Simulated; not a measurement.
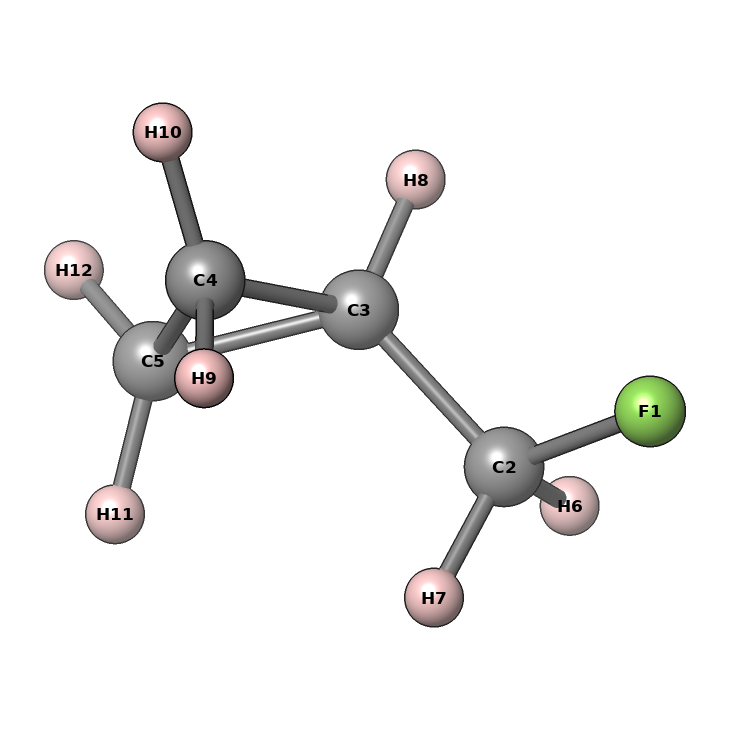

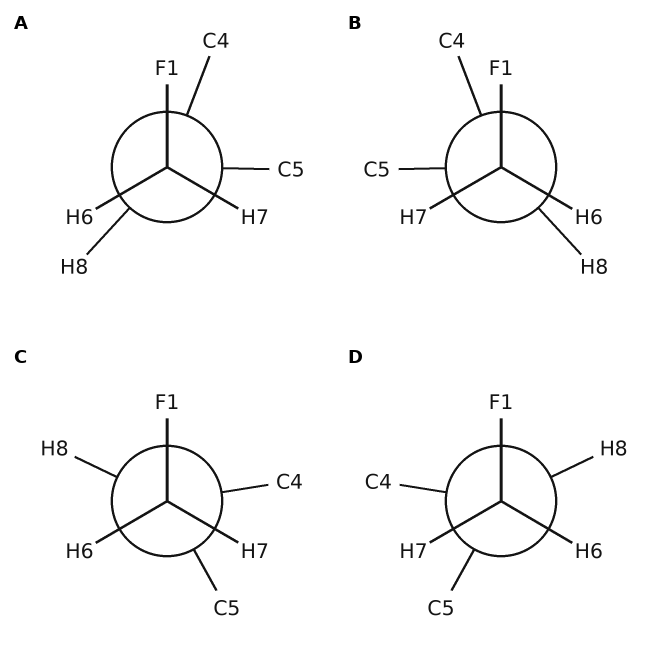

Depth is shown by fading: the farther an atom, the more it takes the colour of the background. Bonds that would overlap in a projection are set slightly apart. The computed structure is the end point of a PBE-D4/def2-SVP optimisation. No frequency run is at hand to confirm it as a minimum.

Q: Which Newman projection shows the view along C2–C3, with C2 in front?

A: D. The torsion angle F1–C2–C3–C4 is −81°, about perpendicular.

A run of the calculation behind this (12 atoms in its input) took 6.5 s (wall time) on 4 threads of Arm Neoverse V1. The host was shared, so the time is rough. The program was a development build.
